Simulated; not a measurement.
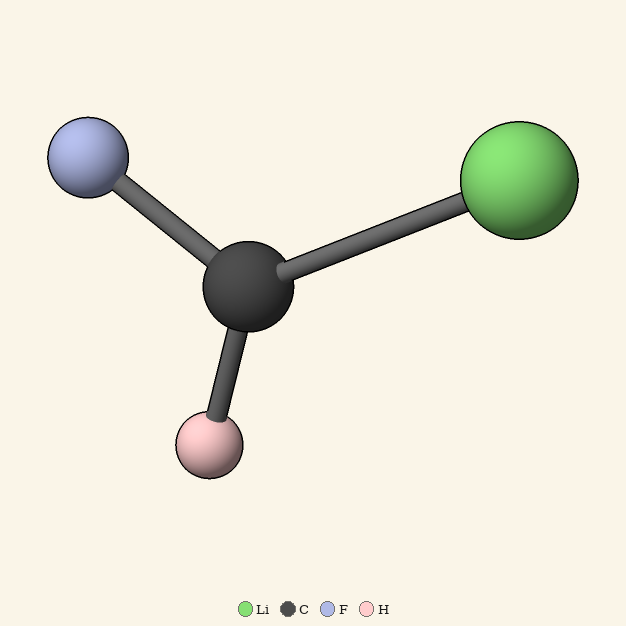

Simulated data, not a measurement (program: the program).

A ball-and-stick model of a molecule.

The species has charge +1 and is a spin singlet.

Count the atoms of each element.

Answer. CHFLi⁺, 4 atoms: 1 carbon, 1 hydrogen, 1 fluorine and 1 lithium.

How many atoms are distinct by symmetry?

Answer. 4: 1 Li, 1 C, 1 F, 1 H.

What is the point group of this geometry?

Answer. Cs.

Count the bonded pairs by element.

Answer. 1 C–Li, 1 C–F, 1 C–H. Sticks follow a distance rule.

Cost: the run behind this (4 atoms in its input) took 18 s on 2 threads of Arm Neoverse V1. The host was shared, so the time is rough. The program was a development build.
